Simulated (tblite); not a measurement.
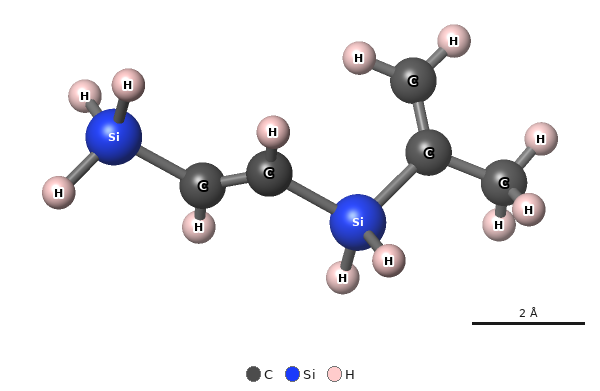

**Figure 1.** The starting structure (ball-and-stick view, seen at a tilt). Bond lengths as drawn: C–C 1.33 to 1.50 Å, C–H 1.08 to 1.09 Å, C–Si 1.88 to 1.89 Å and H–Si 1.46 to 1.47 Å.

# C5H12Si2: molecular dynamics (part 1 of 2)

- system: C5H12Si2
- method: GFN2-xTB Langevin dynamics, gas phase (tblite 0.8.0)

## The input
```
{"job": {"kind": "md", "xc": "GFN2-xTB", "basis": "xTB", "temperature": 300, "steps": 2000, "every": 50}, "charge": 0, "multiplicity": 1}
C     -1.589729     1.580188     0.090568
C     -1.914793     0.298657    -0.015630
C     -3.343941    -0.145604     0.066554
Si    -0.628520    -1.065461    -0.275274
C      1.083278    -0.307887    -0.463585
C      2.123206    -0.545811     0.333135
Si     3.838355     0.204449     0.151540
H     -0.566697     1.915233     0.039262
H     -2.331224     2.353547     0.235547
H     -4.016677     0.698133     0.210756
H     -3.627514    -0.670252    -0.844809
H     -3.471521    -0.840499     0.895442
H     -0.969526    -1.810783    -1.498951
H     -0.649405    -1.984037     0.872315
H      1.229413     0.370766    -1.297537
H      1.976373    -1.228688     1.163708
H      4.149759     0.998143     1.344409
H      3.874881     1.061437    -1.034594
H      4.824479    -0.872281     0.019682
```

The first line tells a small driver script what to run in tblite; the rest is the geometry in Å.

Run on 1 CPU thread, shared host.

Command:
```bash
OMP_NUM_THREADS=1 python <driver script> task.json out
```

## What the program printed
```
t/fs     T/K      E/eV
    0.0   243.7   -549.63635
   25.0   165.6   -549.36365
   50.0   201.6   -549.10211
   75.0   166.4   -549.18517
  100.0   263.1   -549.27934
  125.0   312.7   -549.16545
  150.0   304.2   -548.99427
  175.0   307.8   -548.84027
  200.0   259.2   -548.86900
  225.0   312.4   -548.90872
  250.0   372.0   -549.06413
  275.0   347.9   -549.06811
  300.0   286.3   -548.76652
  325.0   358.0   -548.96792
  350.0   290.6   -548.82889
  375.0   319.2   -548.93638
  400.0   264.2   -549.00541
  425.0   271.9   -549.00186
  450.0   451.2   -548.90716
  475.0   375.5   -548.76899
  500.0   424.5   -548.82174
  525.0   365.3   -548.67735
  550.0   354.0   -548.92885
  575.0   367.9   -548.78881
  600.0   290.5   -548.63596
  625.0   350.2   -549.03699
  650.0   480.4   -549.10944
  675.0   417.2   -548.92947
  700.0   245.9   -548.58550
  725.0   293.5   -548.77326
  750.0   339.1   -548.78187
  775.0   376.9   -548.99971
  800.0   341.4   -549.05044
  825.0   284.2   -549.06155
  850.0   215.8   -548.86390
  875.0   248.5   -548.90189
  900.0   318.6   -549.03515
  925.0   243.4   -548.97844
  950.0   295.2   -549.03970
  975.0   231.5   -548.95227
 1000.0   319.0   -548.94000
```

## Trajectory as extended XYZ (Å, eV, eV/Å), 25 of the 41 frames kept, from step=0 to step=40
```
19
Properties=species:S:1:pos:R:3:forces:R:3 step=0 time_fs=0.0 energy=-549.63635 temperature=243.7
C    -1.5897    1.5802    0.0906    0.0033   0.0070   0.0015
C    -1.9148    0.2987   -0.0156    0.0003   0.0025  -0.0039
C    -3.3439   -0.1456    0.0666    0.0044   0.0018   0.0007
Si   -0.6285   -1.0655   -0.2753   -0.0035   0.0039  -0.0058
C     1.0833   -0.3079   -0.4636    0.0007  -0.0060  -0.0019
C     2.1232   -0.5458    0.3331   -0.0039   0.0020   0.0018
Si    3.8384    0.2044    0.1515    0.0013  -0.0012   0.0000
H    -0.5667    1.9152    0.0393   -0.0008  -0.0017   0.0006
H    -2.3312    2.3535    0.2355    0.0034  -0.0060   0.0045
H    -4.0167    0.6981    0.2108   -0.0016  -0.0010  -0.0041
H    -3.6275   -0.6703   -0.8448    0.0018   0.0027  -0.0019
H    -3.4715   -0.8405    0.8954    0.0005  -0.0060   0.0026
H    -0.9695   -1.8108   -1.4990   -0.0024  -0.0021   0.0053
H    -0.6494   -1.9840    0.8723   -0.0034  -0.0014   0.0014
H     1.2294    0.3708   -1.2975   -0.0011  -0.0037   0.0007
H     1.9764   -1.2287    1.1637    0.0014   0.0040   0.0006
H     4.1498    0.9981    1.3444   -0.0005   0.0001   0.0040
H     3.8749    1.0614   -1.0346    0.0014   0.0046  -0.0057
H     4.8245   -0.8723    0.0197   -0.0013   0.0004  -0.0003
19
Properties=species:S:1:pos:R:3:forces:R:3 step=2 time_fs=50.0 energy=-549.10211 temperature=201.6
C    -1.4963    1.5048    0.3186   -0.0838   0.4192  -0.0582
C    -1.9243    0.2623    0.1235    0.0483   0.4015  -0.6730
C    -3.3771   -0.0628   -0.0309   -0.1546  -0.2102  -1.1660
Si   -0.7098   -1.1285   -0.1987    0.3606   0.2892   1.0965
C     1.0030   -0.3843   -0.3089    1.1505   0.3116   0.0352
C     2.1037   -0.6992    0.3750    1.1062   0.3949  -0.1398
Si    3.7178    0.2843    0.1268   -0.0498   0.8964   0.3216
H    -0.4408    1.8131    0.3331   -0.7134  -0.3916   0.1147
H    -2.2231    2.3051    0.4377    0.2269   0.0116   0.0700
H    -4.0419    0.7495    0.1727   -0.1602   0.8884  -0.0382
H    -3.6226   -0.4432   -1.0640    0.4762   0.4118   0.8454
H    -3.6954   -0.8244    0.6345    0.0363  -0.9908   0.6797
H    -1.0705   -1.9001   -1.3412   -0.1843  -0.4829  -0.6888
H    -0.7602   -1.8729    1.0695    0.0610  -0.3211  -0.0821
H     1.3002    0.4603   -0.9336   -1.1874  -0.0304  -0.3428
H     2.2691   -1.5079    1.0486   -0.7644  -0.6147   0.4465
H     3.8146    1.5541    1.0093   -0.1074  -0.9952  -0.4710
H     3.6410    0.8263   -1.2461    0.1760  -0.1494   0.1175
H     4.8967   -0.5709    0.3687   -0.2368   0.1615  -0.0674
19
Properties=species:S:1:pos:R:3:forces:R:3 step=3 time_fs=75.0 energy=-549.18517 temperature=166.4
C    -1.5388    1.4773    0.5275    0.6223   1.5894   0.2848
C    -1.9307    0.3209    0.0825    0.6675  -2.1596  -0.0243
C    -3.3367    0.0016   -0.0844   -2.1463  -0.2959   0.6021
Si   -0.7590   -1.2292   -0.1265   -0.4070   0.9618  -1.1657
C     0.9280   -0.4076   -0.3477    1.3140   0.5871  -0.5138
C     2.0727   -0.5977    0.3227    0.0242  -0.3153   0.9632
Si    3.7310    0.2920    0.1111   -0.1503  -0.4824  -0.2149
H    -0.4880    1.6543    0.6569    0.2002   0.2662   0.1624
H    -2.1971    2.3330    0.7037    0.1660  -0.3916  -0.0502
H    -4.0234    0.7847    0.2385    0.1838   0.5099  -0.0436
H    -3.6299   -0.2452   -1.0831    0.1524  -0.1849  -0.7814
H    -3.6610   -0.8453    0.5287    0.3905  -0.2463  -0.0146
H    -1.1834   -1.9035   -1.4453    0.3040   0.3533   0.7614
H    -0.8906   -2.2209    0.9326    0.0528   0.0179   0.1792
H     1.1041    0.3514   -1.1679   -0.7995  -0.9347   0.5893
H     2.1410   -1.2324    1.2388   -0.5663   0.1203  -0.8201
H     3.6246    1.4619    0.9622    0.1690   0.2812   0.1566
H     3.9242    0.6742   -1.2929    0.0597  -0.0110   0.1059
H     4.7847   -0.6454    0.5885   -0.2370   0.3347  -0.1764
19
Properties=species:S:1:pos:R:3:forces:R:3 step=5 time_fs=125.0 energy=-549.16545 temperature=312.7
C    -1.4488    1.2256    0.7542   -0.0714  -2.2362  -1.3308
C    -1.9283    0.0488    0.2417    0.0413   1.7115   0.3177
C    -3.3891   -0.1423   -0.1566   -0.7560  -0.1858  -0.5787
Si   -0.6650   -1.2759   -0.2444   -0.2491  -0.1288  -0.2519
C     1.0721   -0.5863   -0.6044   -1.0748  -0.9070   1.2947
C     2.0124   -0.6291    0.3379    0.4748   0.6715  -0.1894
Si    3.6768    0.2175    0.1093    0.0488   0.7331   0.0696
H    -0.3695    1.3096    0.9133   -0.6005   0.1144   0.1057
H    -2.0398    2.1030    0.8273   -0.3695   0.4043   0.4090
H    -4.1127    0.5109    0.3840    0.8254  -0.0402  -0.4386
H    -3.5387    0.0030   -1.2815    0.3882   0.0985   1.4133
H    -3.8058   -1.1634    0.0160    0.8369   0.4648   0.0538
H    -1.3338   -1.9899   -1.3576    0.3039   0.0753   0.0248
H    -0.4124   -2.2056    0.8381   -0.0963  -0.3181   0.3520
H     1.2512   -0.2196   -1.5703    0.4831   0.5030  -0.9400
H     1.7998   -0.9788    1.3412   -0.2142  -0.2013  -0.1613
H     3.7891    1.4151    0.9973   -0.0866  -0.4332  -0.0671
H     3.7169    0.7995   -1.2318    0.0274  -0.1164  -0.1497
H     4.8302   -0.6357    0.3307    0.0888  -0.2095   0.0669
19
Properties=species:S:1:pos:R:3:forces:R:3 step=7 time_fs=175.0 energy=-548.84027 temperature=307.8
C    -1.4540    0.9074    0.8875    0.0426   2.0006   0.9445
C    -1.7654   -0.0991    0.1341   -1.0347  -1.7959  -0.4213
C    -3.2311   -0.3087   -0.1275    1.1804   0.2258  -0.9165
Si   -0.7030   -1.5590   -0.4930    0.7447   0.6323   0.4757
C     1.0996   -0.8048   -0.6859   -1.9472  -0.8926  -0.6176
C     1.9174   -0.5730    0.3420   -0.3705   0.2706  -0.4663
Si    3.6650    0.1200    0.0945    0.1847  -1.3065   1.5291
H    -0.4546    1.1282    1.1951    0.3116   0.1605   0.0767
H    -2.2394    1.6429    1.1721    0.7782  -0.5314  -0.0077
H    -3.8535    0.4769    0.1992   -0.5940   0.6852   0.6717
H    -3.3634   -0.4172   -1.1661   -0.1930   0.3176  -1.7476
H    -3.5227   -1.2572    0.1818   -0.6469  -1.4948   1.3628
H    -1.4304   -2.0085   -1.7050    0.3932   0.0384   0.0459
H    -0.6663   -2.7034    0.4554   -0.0511   0.2648  -0.1345
H     1.1988   -0.6441   -1.7778    1.0282   0.3222   0.9513
H     1.4823   -0.8345    1.3167    0.5811   0.1756  -0.2685
H     4.3138    0.9427    1.1462   -0.3773  -0.2892  -0.0006
H     3.7972    0.8725   -1.0645   -0.0567   1.0266  -1.6205
H     4.4535   -1.1191   -0.1175    0.0266   0.1904   0.1436
19
Properties=species:S:1:pos:R:3:forces:R:3 step=8 time_fs=200.0 energy=-548.86900 temperature=259.2
C    -1.3650    0.7669    0.8742    0.1978  -1.6474  -1.4581
C    -1.8584   -0.2899    0.2011    0.4683   0.0296  -0.7891
C    -3.3320   -0.3681   -0.1973    0.6856   1.4336   0.6249
Si   -0.6665   -1.6100   -0.5865   -0.3557   0.8025   0.9112
C     1.1064   -0.9425   -0.7114   -1.2542  -0.5236  -1.4473
C     1.8350   -0.4863    0.2984    1.5113  -0.0137  -2.0185
Si    3.6525    0.0671    0.1083   -0.6257   1.4009   0.0303
H    -0.2948    0.9217    0.9655   -0.4545  -0.0449   0.2891
H    -2.0300    1.5244    1.1498   -0.5431   1.0356   0.6747
H    -3.7777    0.6360    0.1045   -0.0972  -1.6606   0.0272
H    -3.4499   -0.4208   -1.2613    0.3557   0.1482  -0.7634
H    -3.8065   -1.2880    0.1240   -0.2004   0.3373   0.7463
H    -1.0756   -2.1129   -1.8945   -0.1492   0.0963  -0.1284
H    -0.6105   -2.7214    0.3405   -0.0782  -0.4419   0.2665
H     1.3477   -1.0521   -1.8116    0.8942   0.4287   1.4902
H     1.3701   -0.3905    1.2233   -0.5217  -0.1058   1.4293
H     3.8866    0.9007    1.3663    0.0379  -0.4484  -0.7449
H     3.6919    0.9706   -1.1432    0.0864  -0.6371   0.8706
H     4.6445   -0.9857   -0.0017    0.0427  -0.1893  -0.0106
19
Properties=species:S:1:pos:R:3:forces:R:3 step=10 time_fs=250.0 energy=-549.06413 temperature=372.0
C    -1.4684    0.7605    0.7899    0.8473   0.5283   1.1843
C    -1.9051   -0.2826    0.1414   -0.1005  -1.9086  -1.3553
C    -3.3641   -0.5352   -0.1257    0.6857  -2.0057  -1.1389
Si   -0.6893   -1.6607   -0.6091   -0.4804   1.2257   0.6067
C     1.0869   -1.0096   -0.6206   -0.3107   0.4451   2.0138
C     1.8129   -0.4890    0.3939   -0.0541  -0.3506   0.1965
Si    3.6296    0.0091    0.1977   -0.9223   0.6532   0.2378
H    -0.3846    0.7944    0.9560   -0.6688   0.6162   0.0746
H    -2.1392    1.4521    1.3166    0.5291  -0.1190  -0.4285
H    -3.9634    0.3194    0.0885   -0.4961   0.2834   0.2156
H    -3.4428   -0.8210   -1.2329   -0.2344   0.4748   1.4044
H    -3.6690   -1.4660    0.4475    0.0803   1.2081  -0.5439
H    -1.1556   -2.0729   -1.9534    0.1145   0.0954   0.2430
H    -0.6099   -2.7754    0.3240   -0.2385  -0.3276   0.1170
H     1.5823   -1.1474   -1.5321    0.7136   0.0446  -1.1548
H     1.4760   -0.3550    1.4604   -0.2735  -0.3170  -1.3410
H     3.8947    1.0032    1.2346    0.1080  -0.0004   0.0877
H     3.8124    0.5942   -1.0955    0.0342   0.4217  -0.6806
H     4.5449   -1.0675    0.2155    0.6663  -0.9678   0.2615
19
Properties=species:S:1:pos:R:3:forces:R:3 step=12 time_fs=300.0 energy=-548.76652 temperature=286.3
C    -1.5188    0.8552    0.5769   -0.6345  -0.0546  -0.3589
C    -1.8923   -0.3099    0.0866   -1.0257  -1.0016   0.7496
C    -3.3520   -0.8306    0.0192    1.0159   3.1212   2.8849
Si   -0.6157   -1.6142   -0.3662   -0.2105  -0.7546  -0.0440
C     1.1214   -0.9809   -0.5705    0.7886   0.7829   0.3104
C     1.9029   -0.7390    0.5013    1.4978   1.2515  -2.1619
Si    3.7172   -0.1542    0.3037    0.0491  -1.6435   0.3734
H    -0.5048    1.1335    0.4999    0.8203   0.3704   0.2388
H    -2.2153    1.5866    0.9197   -0.2758   0.3821   0.1710
H    -4.0949   -0.0796    0.4203    0.7948  -0.2188  -0.8269
H    -3.4608   -1.0178   -0.9689   -0.9892  -0.8921  -2.6480
H    -3.5134   -1.6279    0.6849    0.2182  -1.4416   0.3090
H    -1.0342   -2.0359   -1.6844   -0.1559  -0.3595  -0.5223
H    -0.6058   -2.8071    0.5513   -0.0918   0.5484  -0.2280
H     1.5091   -0.7250   -1.6153   -0.3811  -0.6079   1.5690
H     1.7168   -0.7016    1.5397   -1.1804  -0.7138   0.6029
H     4.1374    1.0296    1.0023   -0.0540   0.4495   0.3599
H     4.1249    0.0024   -1.0742    0.0148  -0.0341  -0.3401
H     4.4111   -1.3644    0.9594   -0.2009   0.8160  -0.4386
19
Properties=species:S:1:pos:R:3:forces:R:3 step=13 time_fs=325.0 energy=-548.96792 temperature=358.0
C    -1.5882    0.9185    0.5325    1.2089  -2.3334  -0.3878
C    -1.8403   -0.3661    0.1484   -0.1318   2.3923   0.3055
C    -3.2604   -0.8411    0.1424    0.1196  -0.3582   2.2811
Si   -0.6230   -1.6947   -0.3942   -0.5494   0.5210  -0.8994
C     1.0918   -1.0036   -0.5427    0.4322  -0.2204   0.7954
C     1.9613   -0.7835    0.4449    1.0206  -0.4550  -0.0251
Si    3.7970   -0.2608    0.4017   -1.6178   1.2109  -1.2792
H    -0.5503    1.2566    0.6749   -0.6654  -0.0868  -0.3358
H    -2.3563    1.5808    0.8341   -0.4746   0.3884   0.1756
H    -3.9131   -0.2214    0.7607   -0.0508   0.7288  -0.5596
H    -3.6348   -0.9431   -0.8489   -0.3318  -0.5373  -0.3502
H    -3.2708   -1.7384    0.8124   -0.0523  -0.1300  -1.3440
H    -1.0711   -2.3306   -1.7015    0.2454   0.3120   0.6836
H    -0.6716   -2.5684    0.7150   -0.0018  -1.0910   0.8495
H     1.3912   -0.8875   -1.5538    0.5325   0.4957  -0.6501
H     1.7841   -1.0539    1.4817   -0.9143   0.0901  -0.1010
H     3.7154    1.1429    0.8431    0.2007  -0.0067  -0.0928
H     4.2822   -0.3926   -0.9639    0.1610   0.0259  -0.0978
H     4.5820   -0.9506    1.3247    0.8692  -0.9462   1.0322
19
Properties=species:S:1:pos:R:3:forces:R:3 step=15 time_fs=375.0 energy=-548.93638 temperature=319.2
C    -1.4039    0.8227    0.3915    0.1461   1.6454  -0.3461
C    -1.8330   -0.3992    0.2727   -0.2460  -2.0742  -0.3469
C    -3.2857   -0.8231    0.4897    0.2057   1.6221  -0.6257
Si   -0.5593   -1.7003   -0.3950   -1.1513  -0.5146   2.0522
C     1.1754   -1.0869   -0.5359   -0.1164   0.7987  -1.0176
C     2.0819   -1.0594    0.4471   -1.4271  -0.0387   0.0514
Si    3.7614   -0.2600    0.3808    0.4366  -1.5227   1.0055
H    -0.3865    1.0958    0.2140    0.4916  -0.0865  -0.0445
H    -2.0246    1.6904    0.4907   -0.4758   0.1733   0.5616
H    -3.6905   -0.3794    1.4322    0.1453   0.0266  -1.0649
H    -3.8605   -0.5317   -0.4507    0.4111  -0.1826   1.4310
H    -3.3569   -1.8683    0.6035    0.0048  -1.1777  -0.0179
H    -1.0589   -2.1885   -1.6297   -0.3255  -0.2981  -0.9802
H    -0.5530   -2.8263    0.5891   -0.0498   0.2007  -0.2145
H     1.2460   -0.6453   -1.5703    1.0362  -0.3023   1.1174
H     1.6675   -1.4391    1.4198    0.7811   0.1937  -0.8613
H     3.7754    1.0940    0.0179   -0.0895   1.3616  -0.3804
H     4.6768   -1.0074   -0.4735    0.0384  -0.0552  -0.1711
H     4.1787   -0.4694    1.7841    0.1844   0.2305  -0.1481
19
Properties=species:S:1:pos:R:3:forces:R:3 step=17 time_fs=425.0 energy=-549.00186 temperature=271.9
C    -1.3014    0.9198    0.4195   -0.9862  -2.8369   0.0822
C    -1.6149   -0.4113    0.2695    0.0797   1.4179  -0.2626
C    -3.0727   -0.7698    0.4327    0.7611  -0.7369   1.4303
Si   -0.5261   -1.8764   -0.2931    0.4272   0.7111   1.0228
C     1.1065   -0.9322   -0.4780   -0.0530  -0.6348   0.1797
C     2.0481   -1.0291    0.4621   -0.1153   0.5697  -1.2134
Si    3.7293   -0.2553    0.3610    1.6483  -0.2695   0.4484
H    -0.2878    1.2576    0.4037    0.0014   0.2939  -0.1408
H    -2.1482    1.5555    0.6892    0.7497   0.1854  -0.1100
H    -3.4023   -0.1484    1.2718   -0.5122  -0.6131  -0.0421
H    -3.6375   -0.5319   -0.4108   -0.8001   0.6196  -1.4363
H    -3.2478   -1.8653    0.5778    0.3007   0.9496   0.3554
H    -1.0167   -2.5291   -1.4777   -0.1836  -0.0999  -0.5389
H    -0.4262   -2.9754    0.7489   -0.0379   0.6017  -0.3783
H     1.2813   -0.3019   -1.3313   -0.0184   0.1132  -0.2344
H     1.8308   -1.6658    1.2662   -0.0551  -0.7060   1.0538
H     3.8827    1.0959   -0.1488   -0.3368   0.2431  -0.0329
H     4.7580   -1.0083   -0.4224   -0.5326  -0.0123  -0.0643
H     4.3710   -0.3604    1.6998   -0.3370   0.2042  -0.1186
19
Properties=species:S:1:pos:R:3:forces:R:3 step=18 time_fs=450.0 energy=-548.90716 temperature=451.2
C    -1.1907    0.9243    0.4668   -1.8083  -1.2983  -0.7653
C    -1.6713   -0.3174    0.2246    0.2022   0.9443  -0.1889
C    -3.0949   -0.7552    0.3965   -0.3351   0.4831   0.2331
Si   -0.5688   -1.7621   -0.1792   -0.2136  -0.1310  -1.3756
C     1.0779   -1.0030   -0.4026    1.4359   0.8564  -0.2132
C     2.0953   -0.9408    0.4493   -0.0861  -1.3386   1.3856
Si    3.8049   -0.1938    0.3593   -0.2500   0.2038   1.6044
H    -0.2077    1.1909    0.1633    0.4234   0.1212   0.3134
H    -1.8977    1.7079    0.7241    0.3291   0.0349   0.1253
H    -3.6257    0.0546    0.9167   -0.2333  -0.4633  -0.1077
H    -3.6254   -0.9953   -0.5510    0.5918   0.3818   0.4438
H    -3.1058   -1.6846    0.9759   -0.1752   0.3140   0.0810
H    -0.9544   -2.5089   -1.4195    0.0087   0.1851   0.4933
H    -0.5060   -2.4827    1.0234   -0.0530  -1.1211   1.1504
H     1.2057   -0.3724   -1.2639   -0.1155   0.2253  -0.4791
H     2.0673   -1.6309    1.3336   -0.3927   0.5584  -0.5498
H     3.7822    1.1329   -0.1410    0.0343   0.9492  -0.4606
H     4.3324   -1.1036   -0.5959    0.9453  -0.5368  -0.4722
H     4.3614   -0.0407    1.8105   -0.3078  -0.3684  -1.2178
```

The tblite run behind this (19 atoms in its input) took 60 s of wall time on one thread of AMD EPYC, with a peak memory of 0.19 GiB. The machine was shared, so the time is rough.
